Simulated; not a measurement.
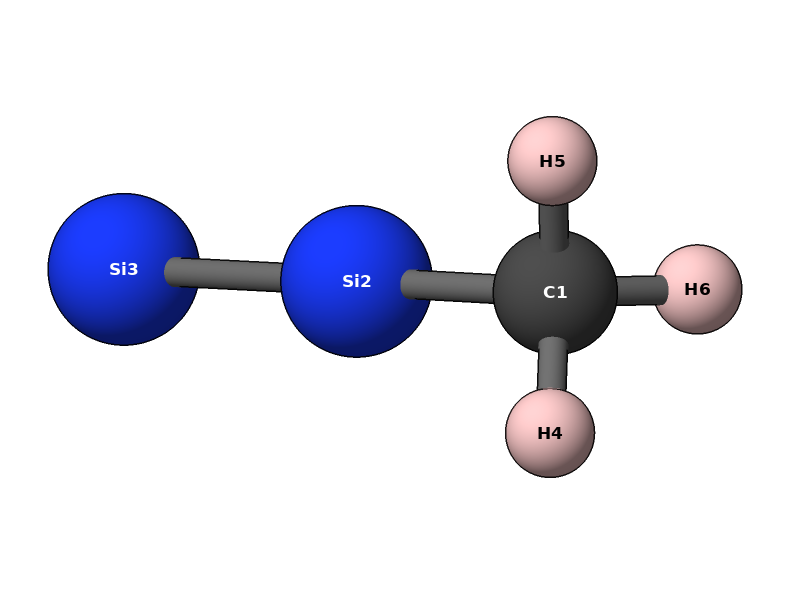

The questions are on Mulliken charges. Charge +1, singlet. The computed structure is the end point of a PBE0-D4/def2-TZVP optimisation. No frequency run is at hand to confirm it as a minimum. Level of theory: RKS PBE0-D4/def2-TZVP.

> Which atom carries the highest charge (most positive or least negative)?

Si2 (0.41 e).

> And the lowest?

C1 (−0.43 e).

List the Mulliken charges.

| atom | value (e) |
| --- | --- |
| C1 | −0.43 |
| Si2 | 0.41 |
| Si3 | 0.38 |
| H4 | 0.22 |
| H5 | 0.22 |
| H6 | 0.21 |

Mulliken values depend strongly on the basis set and can even reverse the polarity of a bond.

Time and hardware: the PBE0-D4/def2-TZVP run behind this (6 atoms in its input) took 29 s on 2 threads of Arm Neoverse V2. The host was shared, and the program was a development build.
